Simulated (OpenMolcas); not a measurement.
# SiHF3 (SMILES F[SiH](F)F), step by step, part 2 of 3

OpenMolcas 26.06. Earlier steps stand in the parts before.

### 5 The energy along one coordinate at SC-NEVPT2(2,2)/ANO-RCC-VDZP (DKH2, pt2 variant SC-NEVPT2) (run 4)

File step4.input:

```
>>> COPY $CurrDir/step2.RasOrb $Project.RasOrb
>>> ForEach K in (1, 2, 3, 4, 5, 6, 7, 8, 9)

&GATEWAY
  Coord = $CurrDir/point$K.xyz
  Basis = ANO-RCC-VDZP
  Group = NoSym

&SEWARD

&RASSCF
  FileOrb = $Project.RasOrb
  Spin = 1
  Nactel = 2 0 0
  Inactive = 20
  Ras2 = 2
  OrbListing = Nothing

&CASPT2
  SC-NEVPT2
  Frozen = 8
>>> EndDo
```

Started as:

```sh
$ export MOLCAS_MEM=1860
$ pymolcas step4.input > step4.log
```

What it wrote:

```text
--- Start Module: gateway ---

                                              &GATEWAY

                       available to each process: 1.9 GB of memory, 1 thread

++    Symmetry information:
      ---------------------

                    Character Table for C1

                             E
                    a        1  x, y, xy, Rz, z, xz, Ry, yz, Rx, I
--

++    Basis set information:
      ----------------------

      Basis set label: F.ANO-RCC...3S2P1D.

      Electronic valence basis set:
      ------------------
      Associated Effective Charge   9.000000 au
      Associated Actual Charge      9.000000 au
      Nuclear Model: Point charge

      Shell  nPrim  nBasis  Cartesian Spherical Contaminant
         s      14       3        X
         p       9       2        X
         d       4       1                 X

      Basis set label: SI.ANO-RCC...4S3P1D.

      Electronic valence basis set:
      ------------------
      Associated Effective Charge  14.000000 au
      Associated Actual Charge     14.000000 au
      Nuclear Model: Point charge

      Shell  nPrim  nBasis  Cartesian Spherical Contaminant
         s      17       4        X
         p      12       3        X
         d       5       1                 X

      Basis set label: F.ANO-RCC...3S2P1D.

      Electronic valence basis set:
      ------------------
      Associated Effective Charge   9.000000 au
      Associated Actual Charge      9.000000 au
      Nuclear Model: Point charge

      Shell  nPrim  nBasis  Cartesian Spherical Contaminant
         s      14       3        X
         p       9       2        X
         d       4       1                 X

      Basis set label: H.ANO-RCC...2S1P.

      Electronic valence basis set:
      ------------------
      Associated Effective Charge   1.000000 au
      Associated Actual Charge      1.000000 au
      Nuclear Model: Point charge

      Shell  nPrim  nBasis  Cartesian Spherical Contaminant
         s       8       2        X
         p       4       1        X
--

++    Molecular structure info:
      -------------------------

                    ************************************************
                    **** Cartesian Coordinates / bohr, angstrom ****
                    ************************************************

     Center  Label                x              y              z                     x              y              z
        1      F1              -0.752890      -0.139511       2.536528             -0.398412      -0.073826       1.342273
        2      SI2              0.076912       0.003213      -0.003402              0.040700       0.001700      -0.001800
        3      F3              -1.128355       2.421495      -1.241928             -0.597100       1.281400      -0.657200
        4      F4              -0.937115      -2.387291      -1.449798             -0.495900      -1.263300      -0.767200
        5      H5               2.833455       0.117919      -0.123021              1.499400       0.062400      -0.065100

                    ***************************************
                    *    InterNuclear Distances / bohr    *
                    ***************************************

               1 F1            2 SI2           3 F3            4 F4            5 H5
    1 F1       0.000000
    2 SI2      2.675852        0.000000
    3 F3       4.580006        2.972324        0.000000
    4 F4       4.580093        2.972343        4.817074        0.000000
    5 H5       4.472286        2.761521        4.717453        4.717374        0.000000

                    *******************************************
                    *    InterNuclear Distances / angstrom    *
                    *******************************************

               1 F1            2 SI2           3 F3            4 F4            5 H5
    1 F1       0.000000
    2 SI2      1.416000        0.000000
    3 F3       2.423635        1.572886        0.000000
    4 F4       2.423681        1.572896        2.549086        0.000000
    5 H5       2.366632        1.461334        2.496368        2.496327        0.000000

                    **************************************
                    *    Valence Bond Angles / degree    *
                    **************************************
                          Atom centers                 Phi
                      1 F1       2 SI2      3 F3       108.25
                      1 F1       2 SI2      4 F4       108.25
                      1 F1       2 SI2      5 H5       110.66
                      3 F3       2 SI2      4 F4       108.25
                      3 F3       2 SI2      5 H5       110.67
                      4 F4       2 SI2      5 H5       110.66
--

            Nuclear Potential Energy            194.95338416 au

--- Stop Module: gateway /rc=_RC_ALL_IS_WELL_ ---

--- Start Module: seward ---

                                              &SEWARD

                       available to each process: 1.9 GB of memory, 1 thread

[... 120 lines left out ...]
                                         RASSCF iterations: Energy and convergence statistics
[... 22 lines left out ...]
      conf/sym  11     Coeff  Weight
[... 24 lines left out ...]
      Final state energy(ies):
[... 91 lines left out ...]
      Spin density orbitals for root   1 are written to the SPDORB.1 file
[... 93 lines left out ...]
      Reference energy:        -588.9919868876
[... 16 lines left out ...]
      Total energy:            -589.6356182691
[... 283 lines left out ...]
      Convergence after 12 iterations
[... 16 lines left out ...]
      Natural orbitals and occupation numbers for root  1
[... 23 lines left out ...]
::    RASSCF root number  1 Total energy:   -589.02302043
[... 100 lines left out ...]
 ###    WARNING: User changed nr of frozen orbitals.                         ###
[... 84 lines left out ...]
      Total energy:            -589.6710259187
[... 15 lines left out ...]
      Reference weight:           0.86199
[... 286 lines left out ...]
      Note: transformation to natural orbitals
[... 12 lines left out ...]
      *                                                    Final results                                                     *
[... 20 lines left out ...]
      Von Neumann Entropy (Root   1) =  0.08155
[... 145 lines left out ...]
      Imaginary shift                            0.00
[... 40 lines left out ...]
      Reference weight:           0.85863
[... 27 lines left out ...]
::    SC-NEVPT2 Root  1     Total energy:   -589.66559942
[... 275 lines left out ...]
      printout of CI-coefficients larger than  0.05 for root  1
[... 12 lines left out ...]
++    Final optimization conditions:
[... 46 lines left out ...]
      Dipole Moment (debye):
[... 134 lines left out ...]
 Compute H0 matrices for state    1
[... 29 lines left out ...]
  FINAL SC-NEVPT2 RESULT:
[... 206 lines left out ...]
      Nuclear repulsion energy =  168.45591122
[... 90 lines left out ...]
      energy=    -588.917855
[... 15 lines left out ...]
      RASSCF energy for state  1                   -588.91785535
[... 100 lines left out ...]
      Natural orbitals for root   1 are written to the RASORB.1 file
[... 92 lines left out ...]
  FINAL PC-NEVPT2 RESULT:
[... 15 lines left out ...]
      Reference energy:        -588.9178553499
[... 273 lines left out ...]
                                         RASSCF iterations: Energy and convergence statistics
[... 22 lines left out ...]
      conf/sym  11     Coeff  Weight
[... 24 lines left out ...]
      Final state energy(ies):
[... 91 lines left out ...]
      Spin density orbitals for root   1 are written to the SPDORB.1 file
[... 93 lines left out ...]
      Reference energy:        -588.8639832978
[... 16 lines left out ...]
      Total energy:            -589.4994167229
[... 280 lines left out ...]
      Convergence after 15 iterations
[... 16 lines left out ...]
      Natural orbitals and occupation numbers for root  1
[... 23 lines left out ...]
::    RASSCF root number  1 Total energy:   -588.83200864
[... 98 lines left out ...]
 ###    WARNING: User changed nr of frozen orbitals.                         ###
[... 84 lines left out ...]
      Total energy:            -589.4479953864
[... 15 lines left out ...]
      Reference weight:           0.86320
[... 286 lines left out ...]
      Note: transformation to natural orbitals
[... 12 lines left out ...]
      *                                                    Final results                                                     *
[... 20 lines left out ...]
      Von Neumann Entropy (Root   1) =  0.97110
[... 143 lines left out ...]
      Imaginary shift                            0.00
[... 40 lines left out ...]
      Reference weight:           0.86598
[... 27 lines left out ...]
::    SC-NEVPT2 Root  1     Total energy:   -589.42705960
[... 275 lines left out ...]
      printout of CI-coefficients larger than  0.05 for root  1
[... 12 lines left out ...]
++    Final optimization conditions:
[... 46 lines left out ...]
      Dipole Moment (debye):
[... 11 lines left out ...]
      LoProp population analysis for root number:  1
      -----------------------------------------------

++    LoProp analysis:
      ----------------

++    Static properties:
      ------------------

      LoProp Charges per center

                   F1       SI2      F3       F4       H5
      Nuclear      9.0000  14.0000   9.0000   9.0000   1.0000
      Electronic  -9.0008 -12.7998  -9.5322  -9.5322  -1.1349

      Total       -0.0008   1.2002  -0.5322  -0.5322  -0.1349
--

      Natural Bond Order analysis for root number:  1

++    Natural Bond Order analysis
      ---------------------------
      Based on LoProp computed density
      -------------------------------------------------------------------------------------
      Atom A       Atom B       Bond Order
      -------------------------------------------------------------------------------------
      NBO located      1.000 non-bonded electrons on atom F1
      NBO located      1.000 non-bonded electrons on atom F1
      NBO located      1.001 non-bonded electrons on atom F1
      NBO located      0.992 non-bonded electrons on atom SI2
      NBO located      1.000 non-bonded electrons on atom SI2
      NBO located      1.000 non-bonded electrons on atom SI2
      NBO located      0.999 non-bonded electrons on atom SI2
      NBO located      0.997 non-bonded electrons on atom SI2
      NBO located      1.000 non-bonded electrons on atom F3
      NBO located      1.013 non-bonded electrons on atom F3
      NBO located      1.000 non-bonded electrons on atom F4
      NBO located      1.009 non-bonded electrons on atom F4
      The remaining    9.758 electrons are to be considered as diffuse
--

--

      Average orbitals are written to the RASORB file
      Natural orbitals for root   1 are written to the RASORB.1 file
      Spin density orbitals for root   1 are written to the SPDORB.1 file

--- Stop Module: rasscf /rc=_RC_ALL_IS_WELL_ ---
--- Module rasscf spent 2 seconds ---

--- Start Module: caspt2 ---

                                              &CASPT2

                       available to each process: 1.9 GB of memory, 1 thread

 ###############################################################################
 ###    WARNING: User changed nr of frozen orbitals.                         ###
 ###############################################################################

++    Wave function specifications:
      -----------------------------

      Number of closed shell electrons          24
      Number of electrons in active shells       2
      Max number of holes in RAS1 space          0
      Max number of electrons in RAS3 space      0
      Number of inactive orbitals               12
      Number of active orbitals                  2
      Number of secondary orbitals              43
      Spin quantum number                      0.0
      State symmetry                             1
      Number of CSFs                             3
      Number of CASSCF root(s) available         1
      NEVPT2 state passed to geometry opt.       1
      A file JOBMIX will be created
      This is a CASSCF or RASSCF reference function
--

++    Orbital specifications:
      -----------------------

      Symmetry species                           1
                                                 a
      Frozen orbitals                            8
      Inactive orbitals                         12
      Active orbitals                            2
      Secondary orbitals                        43
      Deleted orbitals                           0
      Number of basis functions                 65
--

++    NEVPT2 specifications:
      ----------------------

      Type of calculation                        SS-NEVPT2
      Internal contraction for energies          partially and strongly contracted
                                                 (PC-NEVPT2 and SC-NEVPT2)
      Denominator threshold for SC-NEVPT2        1.00E-09
      Fock operator                              state-specific
      0th-order Hamiltonian                      DYALL
      IPEA shift                                 0.00
      Real shift                                 0.00
      Imaginary shift                            0.00
      The input orbitals will be transformed to quasi-canonical
--

--------------------------------------------------------------------------------
 Estimated memory requirements:
  POLY3 :                   250070
  RHS:                      330286
  SIGMA :                   397576
  PRPCTL:                        0
 Available workspace:    232488312

++ NEVPT2 computation for group   1

********************************************************************************
 Multi-State initialization phase begins for group   1
--------------------------------------------------------------------------------
********************************************************************************
 Compute H0 matrices for state    1
--------------------------------------------------------------------------------
--------------------------------------------------------------------------------
 H0 matrices have been computed.

********************************************************************************
  NEVPT2 EQUATION SOLUTION
--------------------------------------------------------------------------------

  Total nr of NEVPT2 parameters:
   Before reduction:      198755
   After  reduction:      193344

 Variance of |WF0>:       2.8922871648
-----------------------------------------------------------------------------------------------------------------------------

  FINAL PC-NEVPT2 RESULT:

      Reference energy:        -588.8184266458
      E2 (Non-variational):      -0.6042842529
      E2 (Variational):          -0.6042842529
      Total energy:            -589.4227108987
      Residual norm:              0.0000000000
      Reference weight:           0.86649

      Contributions to the PC-NEVPT2 correlation energy
      Active & Virtual Only:         -0.0000086718
      One Inactive Excited:          -0.0595895675
      Two Inactive Excited:          -0.5446860136

  FINAL SC-NEVPT2 RESULT:

      Reference energy:        -588.8184266458
      E2 (Non-variational):      -0.6042765472
      E2 (Variational):          -0.6042765472
      Total energy:            -589.4227031930
      Residual norm:              0.0000000000
      Reference weight:           0.86650

      Contributions to the SC-NEVPT2 correlation energy
      Active & Virtual only:         -0.0000086823
      One Inactive Excited:          -0.0595819194
      Two Inactive Excited:          -0.5446859455

   (Skip denominator check etc. with SC-NEVPT2 wavefunction)

   (Skipping property calculation,
    use PROP keyword to activate)
--

  Total SC-NEVPT2 energies:
::    SC-NEVPT2 Root  1     Total energy:   -589.42270319

  A NEW JOBIPH FILE NAMED 'JOBMIX' IS PREPARED.
********************************************************************************
--- Stop Module: caspt2 /rc=_RC_ALL_IS_WELL_ ---

>>> END FOREACH

.##################.
.# Happy landing! #.
.##################.

    Timing: Wall=56.58 User=47.52 System=8.75
```

Wall time 57 s (1 thread of Intel Xeon 6975P-C (Granite Rapids), shared host); peak memory 0.42 GiB.

The scan, from its lowest point:

```
Si2–F1 (Å)  energy (kJ/mol)
     1.416             92.6
     1.573              0.0
     1.730             13.9
     1.966            110.6
     2.281            271.0
     2.674            450.2
     3.146            585.7
     3.775            640.2
     4.719            651.7
```

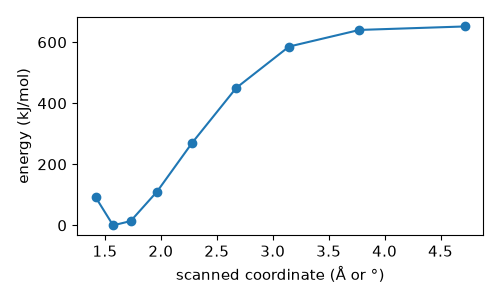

Energy along the scan.

(Continued in part 3 of 3.)
